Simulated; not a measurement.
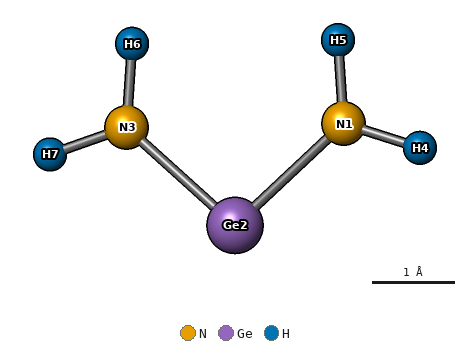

The starting structure (ball-and-stick view, seen at a tilt; atoms are numbered from 1 in the order of the input). Sticks mark near contacts. Bond lengths as drawn: Ge–N 1.85 Å and H–N 1.02 Å.

Geometry relaxation, with input and output: GeN$_{2}$H$_{4}$

System: GeN$_{2}$H$_{4}$.
Method: RKS r2SCAN-D4/def2-TZVP.

Figures and captions count atoms from 1; the log counts them from 0 in places.

## Log
```
The last accepted step is kept in [file] (removed where the run ends without a failure and the disk answers)
Engine: dft, aarch64-unknown-linux-gnu
Functional definition: r2SCAN
  parameter k0 = 0.174
  parameter k1 = 0.065
  parameter a1 = 4.9479
  exchange = r2scan_x(k0 = k0, k1 = k1, a1 = a1)
  correlation = r2scan_c
844 factors; their error is unknown
mean field evaluation 1: about -59547.3452 eV, gradient 9.3e1 eV
mean field evaluation 2: about -59490.0412 eV, gradient 1.7e2 eV
mean field evaluation 4: about -59563.4314 eV, gradient 9.2e0 eV
mean field evaluation 8: about -59563.5766 eV, gradient 2.9e-1 eV
mean field evaluation 16: about -59563.5767 eV, gradient 4.1e-5 eV
mean field -59563.57669825 eV, -2188.9210700182 hartree, gradient 4.1e-5 eV, S^2 0.000000; 0 other end points of the search recorded, 0 dependent functions left out
the calculation of the forces begins
reference -59563.57670726 eV, -2188.9210703496 hartree; 25, 25 occupied and 109, 109 virtual orbitals, 844 factors
relax step   1: F+E_penalty+E_count = -59563.60267561 eV  Δ(F+E_penalty+E_count) = +0.000e0 eV  max|allowed force component| = 6.096e-1 eV/Å  Δτ_max = 0.0000 Å  (27 SCF iters, accepted)
these checks for a lower state are left out or cut short: starts, cluster_reference, orbital_swaps, neighbouring_geometries, increment
844 factors; their error is unknown
mean field -59563.59896024 eV, -2188.9218881314 hartree, gradient 1.4e-5 eV, S^2 0.000000; 0 other end points of the search recorded, 0 dependent functions left out
the calculation of the forces begins
reference -59563.59896918 eV, -2188.9218884600 hartree; 25, 25 occupied and 109, 109 virtual orbitals, 844 factors
relax step   2: F+E_penalty+E_count = -59563.62500705 eV  Δ(F+E_penalty+E_count) = -2.233e-2 eV  max|allowed force component| = 2.323e-1 eV/Å  Δτ_max = 0.0231 Å  (31 SCF iters, accepted)
these checks for a lower state are left out or cut short: starts, cluster_reference, orbital_swaps, neighbouring_geometries, increment
844 factors; their error is unknown
mean field -59563.60117611 eV, -2188.9219695631 hartree, gradient 1.4e-5 eV, S^2 0.000000; 0 other end points of the search recorded, 0 dependent functions left out
the calculation of the forces begins
reference -59563.60118503 eV, -2188.9219698908 hartree; 25, 25 occupied and 109, 109 virtual orbitals, 844 factors
relax step   3: F+E_penalty+E_count = -59563.62724250 eV  Δ(F+E_penalty+E_count) = -2.235e-3 eV  max|allowed force component| = 2.425e-2 eV/Å  Δτ_max = 0.0104 Å  (32 SCF iters, accepted)
these checks for a lower state are left out or cut short: starts, cluster_reference, orbital_swaps, neighbouring_geometries, increment
844 factors; their error is unknown
mean field evaluation 32: about -59563.6151 eV, gradient 9.7e-4 eV
mean field -59563.60129903 eV, -2188.9219740803 hartree, gradient 1.2e-5 eV, S^2 0.000000; 0 other end points of the search recorded, 0 dependent functions left out
the calculation of the forces begins
reference -59563.60130794 eV, -2188.9219744078 hartree; 25, 25 occupied and 109, 109 virtual orbitals, 844 factors
relax step   4: F+E_penalty+E_count = -59563.62737667 eV  Δ(F+E_penalty+E_count) = -1.342e-4 eV  max|allowed force component| = 1.838e-2 eV/Å  Δτ_max = 0.0107 Å  (31 SCF iters, accepted)
these checks for a lower state are left out or cut short: starts, cluster_reference, orbital_swaps, neighbouring_geometries, increment
844 factors; their error is unknown
mean field -59563.60133568 eV, -2188.9219754271 hartree, gradient 1.2e-5 eV, S^2 0.000000; 0 other end points of the search recorded, 0 dependent functions left out
the calculation of the forces begins
reference -59563.60134459 eV, -2188.9219757546 hartree; 25, 25 occupied and 109, 109 virtual orbitals, 844 factors
relax step   5: F+E_penalty+E_count = -59563.62741090 eV  Δ(F+E_penalty+E_count) = -3.423e-5 eV  max|allowed force component| = 1.211e-2 eV/Å  Δτ_max = 0.0038 Å  (33 SCF iters, accepted)
these checks for a lower state are left out or cut short: starts, cluster_reference, orbital_swaps, neighbouring_geometries, increment
844 factors; their error is unknown
mean field -59563.60135473 eV, -2188.9219761274 hartree, gradient 1.2e-5 eV, S^2 0.000000; 0 other end points of the search recorded, 0 dependent functions left out
the calculation of the forces begins
reference -59563.60136364 eV, -2188.9219764548 hartree; 25, 25 occupied and 109, 109 virtual orbitals, 844 factors
relax step   6: F+E_penalty+E_count = -59563.62743079 eV  Δ(F+E_penalty+E_count) = -1.989e-5 eV  max|allowed force component| = 1.199e-3 eV/Å  Δτ_max = 0.0028 Å  (33 SCF iters, accepted)
844 factors; their error is unknown
mean field evaluation 64: about -59563.6148 eV, gradient 4.8e-1 eV
```

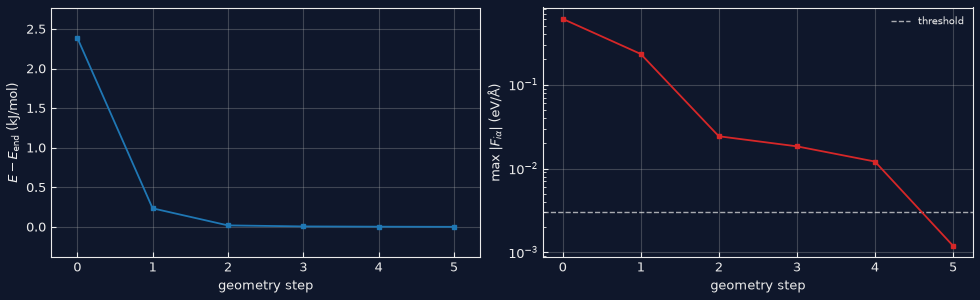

Progress of the relaxation, step by step (the first geometry is step 0 here and step 1 in the log).

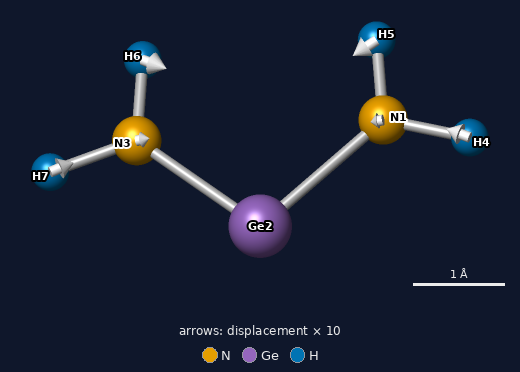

The starting structure with the displacements as white arrows, magnified 10 times (ball-and-stick view, seen at a tilt). The two geometries are laid on each other by the best rigid fit. The energy falls by 2.39 kJ/mol in 5 geometry steps. The largest force component goes from 0.61 to 0.0012 eV/Å. The largest moves after the best rigid fit, 0.032 Å, are those of H5 and H6. Largest moves by element: H 0.032 Å, N 0.015 Å, Ge 0.008 Å. Distances before and after: Ge2–N3 1.847 → 1.830 Å, N1–H4 1.022 → 1.007 Å. (Atoms are counted from 1 in the order of the input.)

```
mean field -59563.60135473 eV, -2188.9219761274 hartree, gradient 1.3e-5 eV, S^2 0.000000; 1 other end points of the search recorded, 0 dependent functions left out
the calculation of the forces begins
reference -59563.60136364 eV, -2188.9219764548 hartree; 25, 25 occupied and 109, 109 virtual orbitals, 844 factors
Total energy: -59563.62743970 eV, -2188.9229347320 hartree
Atom 0 at    -1.178731     0.090644    -0.682346 Å, force    -0.000442     0.001199    -0.000190 eV/Å
Atom 1 at    -0.071185    -1.245523    -0.101384 Å, force    -0.000016    -0.000734    -0.000176 eV/Å
Atom 2 at     1.192567    -0.166127     0.664998 Å, force     0.000766     0.001120     0.000490 eV/Å
Atom 3 at    -2.030258    -0.118832    -1.178319 Å, force     0.000145    -0.000569     0.000201 eV/Å
Atom 4 at    -1.041889     1.084395    -0.564313 Å, force     0.000443    -0.000302     0.000128 eV/Å
Atom 5 at     1.185233     0.843261     0.700775 Å, force    -0.000473    -0.000169    -0.000265 eV/Å
Atom 6 at     2.005464    -0.555818     1.114790 Å, force    -0.000423    -0.000545    -0.000188 eV/Å
Dipole moment:     0.020937     0.323398     0.024790 e Å
```

## Trajectory as extended XYZ (Å, eV, eV/Å), 6 frames, from step=1 to step=6
```
7
Properties=species:S:1:pos:R:3:forces:R:3 step=1 energy=-59563.60268
N    -1.1905    0.0924   -0.6912   -0.2237   0.1988  -0.1160
Ge   -0.0717   -1.2532   -0.1019    0.0312   0.4876   0.0376
N     1.2037   -0.1674    0.6753    0.2484   0.1476   0.1387
H    -2.0549   -0.1286   -1.1896    0.5216   0.1358   0.2991
H    -1.0631    1.1028   -0.5796   -0.0600  -0.6066  -0.0556
H     1.2084    0.8561    0.7180   -0.0179  -0.6096  -0.0357
H     2.0293   -0.5702    1.1233   -0.4995   0.2463  -0.2681
7
Properties=species:S:1:pos:R:3:forces:R:3 step=2 energy=-59563.62501
N    -1.1804    0.0918   -0.6848   -0.0703   0.0118  -0.0385
Ge   -0.0712   -1.2509   -0.1024    0.0144   0.2323   0.0190
N     1.1945   -0.1657    0.6675    0.0713  -0.0042   0.0386
H    -2.0350   -0.1214   -1.1817    0.1372   0.0300   0.0792
H    -1.0518    1.0903   -0.5661    0.0045  -0.1667  -0.0060
H     1.1959    0.8474    0.7028   -0.0255  -0.1630  -0.0180
H     2.0093   -0.5595    1.1189   -0.1316   0.0598  -0.0743
7
Properties=species:S:1:pos:R:3:forces:R:3 step=3 energy=-59563.62724
N    -1.1817    0.0917   -0.6838    0.0096   0.0026   0.0070
Ge   -0.0718   -1.2409   -0.0995    0.0000  -0.0242  -0.0044
N     1.1946   -0.1659    0.6685   -0.0084   0.0038  -0.0068
H    -2.0325   -0.1225   -1.1784   -0.0100  -0.0119  -0.0053
H    -1.0484    1.0863   -0.5736    0.0130   0.0198   0.0096
H     1.1914    0.8428    0.7107   -0.0087   0.0230  -0.0076
H     2.0096   -0.5596    1.1103    0.0045  -0.0131   0.0076
7
Properties=species:S:1:pos:R:3:forces:R:3 step=4 energy=-59563.62738
N    -1.1776    0.0911   -0.6828   -0.0169  -0.0010  -0.0099
Ge   -0.0700   -1.2451   -0.1033   -0.0017   0.0023   0.0036
N     1.1925   -0.1656    0.6639    0.0184  -0.0066   0.0102
H    -2.0303   -0.1203   -1.1758   -0.0043  -0.0014  -0.0059
H    -1.0439    1.0852   -0.5652    0.0085   0.0026   0.0061
H     1.1878    0.8437    0.7007   -0.0089   0.0050  -0.0029
H     2.0028   -0.5571    1.1167    0.0048  -0.0010  -0.0013
7
Properties=species:S:1:pos:R:3:forces:R:3 step=5 energy=-59563.62741
N    -1.1789    0.0910   -0.6819   -0.0118   0.0004  -0.0072
Ge   -0.0714   -1.2449   -0.1008    0.0009   0.0045  -0.0005
N     1.1923   -0.1658    0.6655    0.0121  -0.0028   0.0065
H    -2.0293   -0.1202   -1.1793    0.0002  -0.0001   0.0016
H    -1.0445    1.0852   -0.5650    0.0064  -0.0020   0.0029
H     1.1878    0.8436    0.7016   -0.0059  -0.0005  -0.0034
H     2.0053   -0.5571    1.1139   -0.0018   0.0005   0.0001
7
Properties=species:S:1:pos:R:3:forces:R:3 step=6 energy=-59563.62743
N    -1.1787    0.0906   -0.6823   -0.0004   0.0012  -0.0002
Ge   -0.0712   -1.2455   -0.1014    0.0000  -0.0007  -0.0002
N     1.1926   -0.1661    0.6650    0.0008   0.0011   0.0005
H    -2.0303   -0.1188   -1.1783    0.0001  -0.0006   0.0002
H    -1.0419    1.0844   -0.5643    0.0004  -0.0003   0.0001
H     1.1852    0.8433    0.7008   -0.0005  -0.0002  -0.0003
H     2.0055   -0.5558    1.1148   -0.0004  -0.0005  -0.0002
```

This output came from the following input.

## Input
```yaml
crystal:
  periodic: [false, false, false]
  atoms:
    - { symbol: "N", position_ang: [-1.1905, 0.092441, -0.691199] }
    - { symbol: Ge, position_ang: [-0.071683, -1.253174, -0.10192] }
    - { symbol: "N", position_ang: [1.203725, -0.167412, 0.675267] }
    - { symbol: H, position_ang: [-2.054882, -0.128576, -1.189636] }
    - { symbol: H, position_ang: [-1.063126, 1.102812, -0.579642] }
    - { symbol: H, position_ang: [1.20839, 0.856113, 0.718035] }
    - { symbol: H, position_ang: [2.029276, -0.570204, 1.123295] }
basis:
  gaussian: { orbitals: def2-TZVP }
hamiltonian:
  xc: r2scan
  dispersion: d4
output:
  forces: true
relax:
  f_tol: 0.003
  max_steps: 120
```

Launched with:
```bash
dft run input.yaml --threads 1 --pin off --max-ram 2560MiB --backend cpu --events-out ev --progress --plain --runs-dir out
```

## Results in brief

- outcome: converged
- total energy: −59563.6274 eV
- mean-field energy: −59563.6014 eV
- largest force (length of the vector) at the end: 0.001 eV/Å
- hardware: 1 thread of Arm Neoverse V1, 24 GiB of memory available, shared host
- wall time: 44 s
- peak memory: 0.22 GiB
